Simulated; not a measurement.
## Run report: GeH₂ClO (charge +1), geometry relaxation

- system: GeH₂ClO, charge +1
- method: wB97X-V/def2-SVP, RKS

The geometry comes from this level: PBE0-D4/def2-TZVP. Figures and captions count atoms from 1; the log counts them from 0 in places.

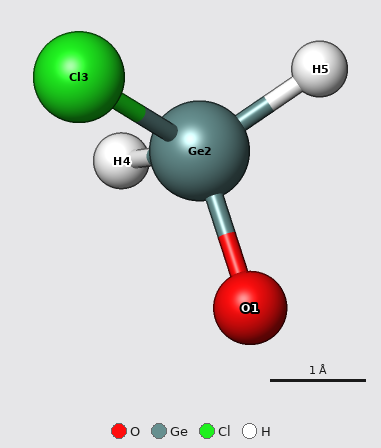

*The structure as given in the input (ball-and-stick view, seen at a tilt; atoms are numbered from 1 in the order of the input). Sticks mark near contacts.*

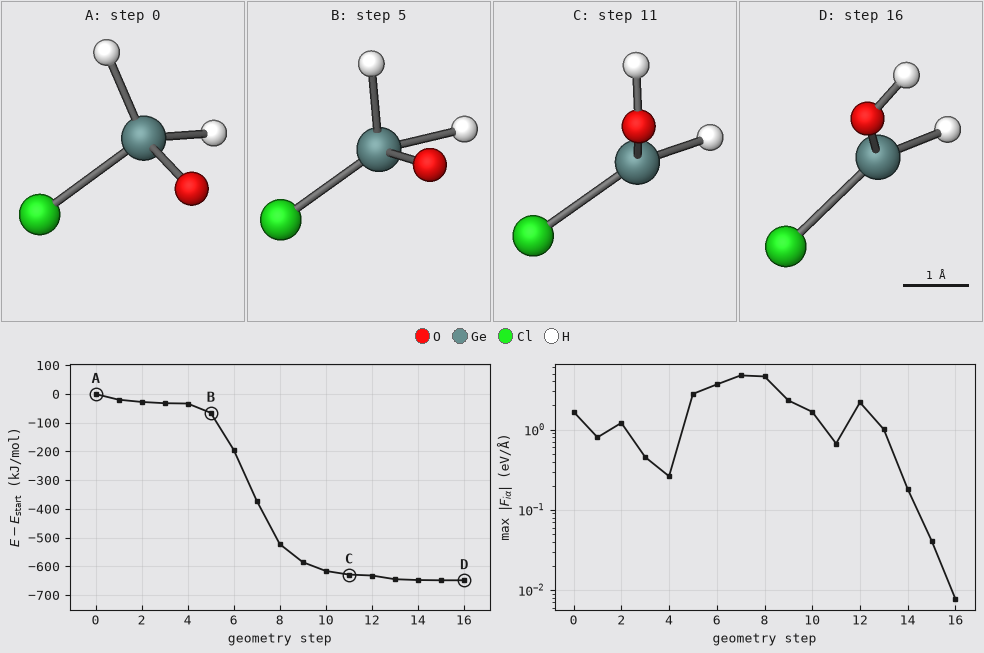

*Frames of the relaxation (ball-and-stick view, seen at a tilt) above the curves, on which the letters mark them (the first geometry is step 0 here and step 1 in the log).*

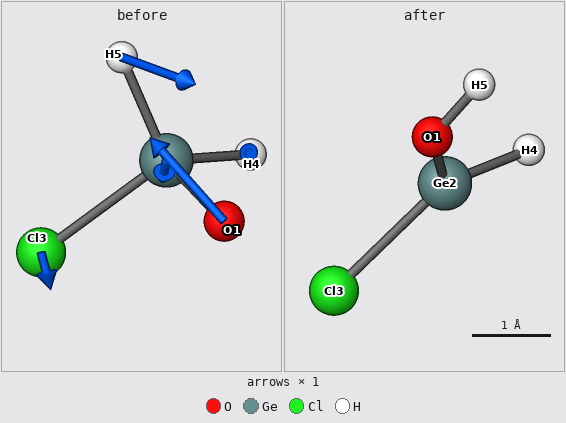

*Before (left) and after (right) the relaxation, at one scale (ball-and-stick view, seen at a tilt). The blue arrows give the displacements, at true length.*

O1 moves most after the best rigid fit: 1.47 Å. Largest moves by element: O 1.47 Å, H 1.46 Å, Cl 0.52 Å, Ge 0.50 Å. Among the contacts that change: O1–H5 2.658 → 0.974 Å, Ge2–H5 1.531 → 2.359 Å, Ge2–Cl3 2.144 → 2.046 Å, O1–Ge2 1.781 → 1.695 Å. New bonds form: O1–H5 (2.66 → 0.97 Å). Bonds break: Ge2–H5 (1.53 → 2.36 Å). Among the angles that change: O1–Ge2–H4 106.5° → 124.3°, Cl3–Ge2–H4 108.2° → 122.9°, O1–Ge2–Cl3 110.8° → 112.8°. The energy falls by 648.3 kJ/mol in 16 geometry steps. The largest force component goes from 1.7 to 0.0077 eV/Å. (Atoms are counted from 1 in the order of the input.)

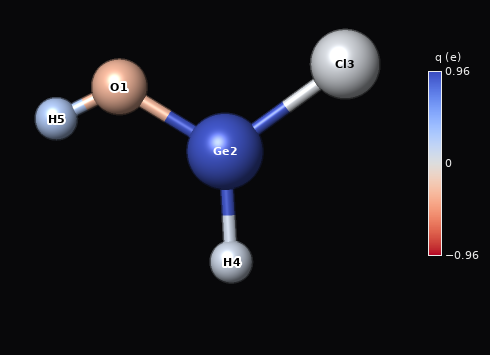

*Mulliken charges, as the colour of each atom (ball-and-stick view, seen on its broad side; atoms are numbered from 1 in the order of the input).*

By element: O −0.30, Ge +0.91, Cl +0.03 and H +0.10 to +0.26 e.

The input and output of the run follow.

**Input**
```yaml
crystal:
  periodic: [false, false, false]
  atoms:
    - symbol: O
      position_ang: [-0.272400, -0.591800, 1.625500]
    - symbol: Ge
      position_ang: [0.123700, -0.081200, -0.034500]
    - symbol: Cl
      position_ang: [-1.347100, 1.290100, -0.778900]
    - symbol: H
      position_ang: [0.081000, -1.343800, -0.899000]
    - symbol: H
      position_ang: [1.464600, 0.653000, 0.045400]
basis:
  gaussian:
    orbitals: def2-SVP
total_charge: 1
hamiltonian:
  xc: {name: wB97X-V}
relax: {}
```

Launched with:
```bash
dft run job.yaml --threads 1 --pin off --max-ram 3480MiB --events-out events.jsonl --progress --plain --runs-dir runs
```

**What the program printed**
```
The last accepted step is kept in runs//last_step.txt (removed where the run ends without a failure and the disk answers)
Functional definition: wB97X-V
  name "wB97X-V"
  parameter omega = 0.3/bohr
  parameter cx = 0.167
  parameter cx1 = 0.603
  parameter cx2 = 1.194
  parameter css0 = 0.556
  parameter css1 = -0.257
  parameter cos0 = 1.219
  parameter cos1 = -1.850
  parameter b = 6.0
  parameter c = 0.01
  exchange = spin_sum(e_x_unif_sr(omega)*poly(b97_u_x, 1 - cx, cx1, cx2)) + cx*exact_x_sr(omega) + exact_x_lr(omega)
  correlation = spin_sum(e_c_pw_same_spin*poly(b97_u_same, css0, css1))
      + integral(e_c_pw_opposite_spin*poly(b97_u_opposite, cos0, cos1)) + vv10(b, c)
756 factors; integrals over basis functions are off by at most 2.8e-4 eV
205 factors; integrals over basis functions are off by at most 8.9e-7 eV
mean field evaluation 1: about -71064.5133 eV, gradient 9.0e1 eV
mean field evaluation 2: about -70921.3188 eV, gradient 1.9e2 eV
mean field evaluation 4: about -71083.0292 eV, gradient 3.4e1 eV
mean field evaluation 8: about -71086.0946 eV, gradient 6.7e-1 eV
mean field evaluation 16: about -71086.1039 eV, gradient 1.3e-3 eV
mean field evaluation 32: about -71086.1039 eV, gradient 4.2e-5 eV
mean field -71086.10385815 eV, -2612.3661328951 hartree, gradient 6.0e-7 eV, S^2 0.000000; 4 other end points of the search recorded, 0 dependent functions left out
the calculation of the forces begins
reference -71086.10385687 eV, -2612.3661328482 hartree; 29, 29 occupied and 45, 45 virtual orbitals, 756 factors
relax step   1: F+E_penalty+E_count = -71086.10385815 eV  Δ(F+E_penalty+E_count) = +0.000e0 eV  max|allowed force component| = 1.668e0 eV/Å  Δτ_max = 0.0000 Å  (171 SCF iters, accepted)
these checks for a lower state are left out or cut short: starts, cluster_reference, orbital_swaps, neighbouring_geometries, increment
756 factors; integrals over basis functions are off by at most 2.9e-4 eV
205 factors; integrals over basis functions are off by at most 8.2e-7 eV
mean field evaluation 64: about -71086.3078 eV, gradient 1.0e-5 eV
mean field -71086.30781957 eV, -2612.3736283391 hartree, gradient 1.0e-5 eV, S^2 0.000000; 0 other end points of the search recorded, 0 dependent functions left out
[... from here on the field's lines of each further geometry are left out, up to the last ...]
relax step   2: F+E_penalty+E_count = -71086.30781957 eV  Δ(F+E_penalty+E_count) = -2.040e-1 eV  max|allowed force component| = 8.009e-1 eV/Å  Δτ_max = 0.1448 Å  (66 SCF iters, accepted)
relax step   3: F+E_penalty+E_count = -71086.38912718 eV  Δ(F+E_penalty+E_count) = -8.131e-2 eV  max|allowed force component| = 1.214e0 eV/Å  Δτ_max = 0.1777 Å  (63 SCF iters, accepted)
relax step   4: F+E_penalty+E_count = -71086.43452300 eV  Δ(F+E_penalty+E_count) = -4.540e-2 eV  max|allowed force component| = 4.543e-1 eV/Å  Δτ_max = 0.0577 Å  (65 SCF iters, accepted)
relax step   5: F+E_penalty+E_count = -71086.44603184 eV  Δ(F+E_penalty+E_count) = -1.151e-2 eV  max|allowed force component| = 2.620e-1 eV/Å  Δτ_max = 0.0201 Å  (52 SCF iters, accepted)
relax step   6: F+E_penalty+E_count = -71086.78098462 eV  Δ(F+E_penalty+E_count) = -3.350e-1 eV  max|allowed force component| = 2.791e0 eV/Å  Δτ_max = 0.1953 Å  (54 SCF iters, accepted)
relax step   7: F+E_penalty+E_count = -71088.11778764 eV  Δ(F+E_penalty+E_count) = -1.337e0 eV  max|allowed force component| = 3.660e0 eV/Å  Δτ_max = 0.1965 Å  (45 SCF iters, accepted)
relax step   8: F+E_penalty+E_count = -71089.95564287 eV  Δ(F+E_penalty+E_count) = -1.838e0 eV  max|allowed force component| = 4.743e0 eV/Å  Δτ_max = 0.1955 Å  (41 SCF iters, accepted)
relax step   9: F+E_penalty+E_count = -71091.51780579 eV  Δ(F+E_penalty+E_count) = -1.562e0 eV  max|allowed force component| = 4.607e0 eV/Å  Δτ_max = 0.1974 Å  (39 SCF iters, accepted)
relax step  10: F+E_penalty+E_count = -71092.16948672 eV  Δ(F+E_penalty+E_count) = -6.517e-1 eV  max|allowed force component| = 2.311e0 eV/Å  Δτ_max = 0.1949 Å  (38 SCF iters, accepted)
relax step  11: F+E_penalty+E_count = -71092.48714061 eV  Δ(F+E_penalty+E_count) = -3.177e-1 eV  max|allowed force component| = 1.666e0 eV/Å  Δτ_max = 0.1956 Å  (33 SCF iters, accepted)
relax step  12: F+E_penalty+E_count = -71092.61733737 eV  Δ(F+E_penalty+E_count) = -1.302e-1 eV  max|allowed force component| = 6.709e-1 eV/Å  Δτ_max = 0.1495 Å  (32 SCF iters, accepted)
relax step  13: F+E_penalty+E_count = -71092.65087751 eV  Δ(F+E_penalty+E_count) = -3.354e-2 eV  max|allowed force component| = 2.185e0 eV/Å  Δτ_max = 0.1319 Å  (33 SCF iters, accepted)
relax step  14: F+E_penalty+E_count = -71092.78467949 eV  Δ(F+E_penalty+E_count) = -1.338e-1 eV  max|allowed force component| = 1.007e0 eV/Å  Δτ_max = 0.1948 Å  (34 SCF iters, accepted)
relax step  15: F+E_penalty+E_count = -71092.81418191 eV  Δ(F+E_penalty+E_count) = -2.950e-2 eV  max|allowed force component| = 1.817e-1 eV/Å  Δτ_max = 0.1231 Å  (32 SCF iters, accepted)
relax step  16: F+E_penalty+E_count = -71092.82311654 eV  Δ(F+E_penalty+E_count) = -8.935e-3 eV  max|allowed force component| = 4.136e-2 eV/Å  Δτ_max = 0.0575 Å  (28 SCF iters, accepted)
the calculation of the forces begins
reference -71092.82316123 eV, -2612.6130627288 hartree; 29, 29 occupied and 45, 45 virtual orbitals, 758 factors
relax step  17: F+E_penalty+E_count = -71092.82316253 eV  Δ(F+E_penalty+E_count) = -4.598e-5 eV  max|allowed force component| = 7.740e-3 eV/Å  Δτ_max = 0.0056 Å  (26 SCF iters, accepted)
758 factors; integrals over basis functions are off by at most 1.1e-3 eV
205 factors; integrals over basis functions are off by at most 7.6e-7 eV
mean field -71092.82316253 eV, -2612.6130627765 hartree, gradient 1.8e-5 eV, S^2 0.000000; 1 other end points of the search recorded, 0 dependent functions left out
the calculation of the forces begins
reference -71092.82316123 eV, -2612.6130627288 hartree; 29, 29 occupied and 45, 45 virtual orbitals, 758 factors
Total energy: -71092.82316123 eV, -2612.6130627288 hartree
Atom 0 at     0.633924     0.356271     1.002190 Å, force     0.002660     0.006140    -0.003576 eV/Å
Atom 1 at    -0.248312    -0.107942    -0.368669 Å, force     0.007740     0.001244    -0.002799 eV/Å
Atom 2 at    -1.717089     1.230709    -0.856410 Å, force    -0.003686    -0.001314     0.002675 eV/Å
Atom 3 at     0.009821    -1.373628    -1.163307 Å, force    -0.000893    -0.000243     0.002003 eV/Å
Atom 4 at     1.371457    -0.179110     1.344696 Å, force    -0.005821    -0.005827     0.001697 eV/Å
Dipole moment:     0.494621    -0.690799    -0.046216 e Å
```

**Trajectory as extended XYZ (Å, eV, eV/Å), 17 frames, from step=1 to step=17**
```
5
Properties=species:S:1:pos:R:3:forces:R:3 step=1 energy=-71086.10386
O    -0.2724   -0.5918    1.6255    0.4530  -0.0159  -0.6296
Ge    0.1237   -0.0812   -0.0345   -1.6684   1.1115   0.0947
Cl   -1.3471    1.2901   -0.7789    0.6470  -0.5709   0.2592
H     0.0810   -1.3438   -0.8990    0.0648  -0.5791  -0.0121
H     1.4646    0.6530    0.0454    0.5036   0.0545   0.2878
5
Properties=species:S:1:pos:R:3:forces:R:3 step=2 energy=-71086.30782
O    -0.1500   -0.6567    1.5834    0.1781   0.2558  -0.8009
Ge    0.0374   -0.0057   -0.0677   -0.7393   0.4448   0.1410
Cl   -1.3688    1.3395   -0.8516    0.3125  -0.3611   0.3058
H     0.0740   -1.3736   -0.8249    0.0932  -0.2145   0.1556
H     1.4572    0.6228    0.1193    0.1554  -0.1250   0.1985
5
Properties=species:S:1:pos:R:3:forces:R:3 step=3 energy=-71086.38913
O    -0.0592   -0.6563    1.4505    0.0377   0.4808  -1.0623
Ge   -0.0565    0.1068   -0.1683    0.9766  -1.2142   1.1213
Cl   -1.4605    1.4033   -0.8523   -0.4257   0.3868  -0.1924
H     0.1504   -1.4200   -0.6883   -0.1016   0.4527   0.1962
H     1.4756    0.4926    0.2168   -0.4870  -0.1063  -0.0627
5
Properties=species:S:1:pos:R:3:forces:R:3 step=4 energy=-71086.43452
O    -0.0148   -0.6681    1.4155   -0.0065   0.2554  -0.4543
Ge   -0.0287    0.0923   -0.1805   -0.2556  -0.0358   0.3294
Cl   -1.4649    1.4134   -0.8674    0.2304  -0.2138   0.1270
H     0.1141   -1.4155   -0.6603    0.0135   0.0042  -0.0186
H     1.4441    0.5042    0.2512    0.0182  -0.0100   0.0165
5
Properties=species:S:1:pos:R:3:forces:R:3 step=5 energy=-71086.44603
O    -0.0132   -0.6488    1.4101    0.1047   0.2266  -0.0933
Ge   -0.0347    0.0892   -0.1800   -0.2423  -0.2620   0.0525
Cl   -1.4596    1.4051   -0.8587    0.0260   0.0169   0.0129
H     0.1187   -1.4128   -0.6690    0.0338   0.0534  -0.1103
H     1.4386    0.4937    0.2562    0.0779  -0.0349   0.1382
5
Properties=species:S:1:pos:R:3:forces:R:3 step=6 energy=-71086.78099
O     0.0482   -0.4636    1.4028    1.8236   0.7444   2.0491
Ge   -0.0990    0.0398   -0.1876   -0.6857  -2.7910  -2.5549
Cl   -1.4287    1.3600   -0.8078   -1.3890   1.7738  -0.7580
H     0.1572   -1.3993   -0.7825    0.0361   0.7251  -0.5629
H     1.3720    0.3895    0.3335    0.2149  -0.4523   1.8267
5
Properties=species:S:1:pos:R:3:forces:R:3 step=7 energy=-71088.11779
O     0.1736   -0.3164    1.4374    2.7081   1.9643  -2.0887
Ge   -0.1616   -0.0280   -0.2560   -0.6182  -3.6605   0.1750
Cl   -1.4289    1.3644   -0.7987   -1.5369   2.0653  -0.8598
H     0.1748   -1.3908   -0.8738   -0.0705   0.4352  -0.6293
H     1.2918    0.2971    0.4495   -0.4825  -0.8044   3.4027
5
Properties=species:S:1:pos:R:3:forces:R:3 step=8 energy=-71089.95564
O     0.3108   -0.1811    1.4042    3.0458   1.9556  -4.7435
Ge   -0.2395   -0.1040   -0.2891   -0.5326  -2.4724   1.7084
Cl   -1.4345    1.3788   -0.8010   -1.2051   1.6112  -0.7715
H     0.1796   -1.3892   -0.9435   -0.0368  -0.0687  -0.7260
H     1.2334    0.2219    0.5879   -1.2713  -1.0257   4.5326
5
Properties=species:S:1:pos:R:3:forces:R:3 step=9 energy=-71091.51781
O     0.4303   -0.0284    1.3672    0.2456   0.1468  -4.6071
Ge   -0.3623   -0.1994   -0.2847    1.2519  -1.0258   2.8862
Cl   -1.4440    1.3801   -0.8150   -1.1033   1.0921  -0.6353
H     0.1826   -1.3810   -1.0611   -0.3218  -0.0576  -0.3275
H     1.2432    0.1550    0.7521   -0.0723  -0.1555   2.6837
5
Properties=species:S:1:pos:R:3:forces:R:3 step=10 energy=-71092.16949
O     0.4556   -0.0480    1.2132   -0.2642   0.2132   1.4723
Ge   -0.3536   -0.2227   -0.2302   -1.3643   0.5965  -2.3109
Cl   -1.5071    1.4179   -0.8681    0.4022  -1.1079   0.3548
H     0.1206   -1.4007   -1.0791   -0.4990   0.0475  -0.1449
H     1.3344    0.1798    0.9226    1.7253   0.2506   0.6287
5
Properties=species:S:1:pos:R:3:forces:R:3 step=11 energy=-71092.48714
O     0.4483    0.0195    1.2172    1.6661   0.4680  -0.6468
Ge   -0.2903   -0.1687   -0.3137   -0.0607  -0.4958  -0.3078
Cl   -1.5579    1.3438   -0.8671   -0.0979  -0.1159  -0.0319
H     0.0102   -1.4289   -1.1643   -0.2194   0.5063   0.1965
H     1.4395    0.1606    1.0864   -1.2881  -0.3625   0.7899
5
Properties=species:S:1:pos:R:3:forces:R:3 step=12 energy=-71092.61734
O     0.5011    0.0517    1.1462    0.0986   0.2626  -0.4194
Ge   -0.3064   -0.1745   -0.3433    0.6709  -0.2466   0.1750
Cl   -1.5827    1.3298   -0.8828   -0.1753  -0.0436   0.0220
H    -0.0360   -1.4257   -1.1927   -0.2057   0.2816   0.1487
H     1.4738    0.1450    1.2310   -0.3885  -0.2540   0.0737
5
Properties=species:S:1:pos:R:3:forces:R:3 step=13 energy=-71092.65088
O     0.5025    0.1591    1.1047    2.1850   0.1309   0.5338
Ge   -0.2675   -0.1384   -0.3672    0.3584  -0.7483  -0.1857
Cl   -1.6267    1.2744   -0.8806   -0.4534   0.3618  -0.1174
H    -0.0550   -1.4060   -1.2020    0.0002   0.2692   0.1336
H     1.4965    0.0372    1.3036   -2.0902  -0.0136  -0.3642
5
Properties=species:S:1:pos:R:3:forces:R:3 step=14 energy=-71092.78468
O     0.5768    0.3203    1.0244    0.3782  -0.1721  -0.0402
Ge   -0.2345   -0.1577   -0.3864   -0.3736   1.0068   0.5038
Cl   -1.6703    1.2455   -0.8324    0.0780  -0.2135  -0.0460
H    -0.0227   -1.3817   -1.1906    0.1871  -0.6285  -0.3732
H     1.4005   -0.1002    1.3435   -0.2697   0.0073  -0.0444
5
Properties=species:S:1:pos:R:3:forces:R:3 step=15 energy=-71092.81418
O     0.6417    0.3504    1.0035   -0.0032   0.0557   0.0339
Ge   -0.2635   -0.0809   -0.3647    0.1100  -0.1817  -0.0359
Cl   -1.7443    1.2396   -0.8765    0.0947  -0.0536   0.0624
H     0.0441   -1.3661   -1.1200   -0.1156   0.1052  -0.0383
H     1.3718   -0.2167    1.3161   -0.0857   0.0744  -0.0221
5
Properties=species:S:1:pos:R:3:forces:R:3 step=16 energy=-71092.82312
O     0.6366    0.3597    0.9987    0.0040  -0.0096  -0.0017
Ge   -0.2458   -0.1088   -0.3707   -0.0088   0.0414   0.0281
Cl   -1.7166    1.2288   -0.8534   -0.0105   0.0064  -0.0076
H     0.0082   -1.3732   -1.1642    0.0128  -0.0376  -0.0186
H     1.3675   -0.1802    1.3481    0.0025  -0.0006  -0.0001
5
Properties=species:S:1:pos:R:3:forces:R:3 step=17 energy=-71092.82316
O     0.6339    0.3563    1.0022    0.0027   0.0061  -0.0036
Ge   -0.2483   -0.1079   -0.3687    0.0077   0.0012  -0.0028
Cl   -1.7171    1.2307   -0.8564   -0.0037  -0.0013   0.0027
H     0.0098   -1.3736   -1.1633   -0.0009  -0.0002   0.0020
H     1.3715   -0.1791    1.3447   -0.0058  -0.0058   0.0017
```

**Summary**

```csv
quantity,value
outcome,converged
total energy,−2612.613063 hartree
basis functions,74
largest force,0.008 eV/Å
SCF solution under orbital rotations,stable
hardware,"1 thread of Intel Xeon (Granite Rapids), 96 GiB of memory available, shared host"
wall time,76 s
peak memory,0.23 GiB
```
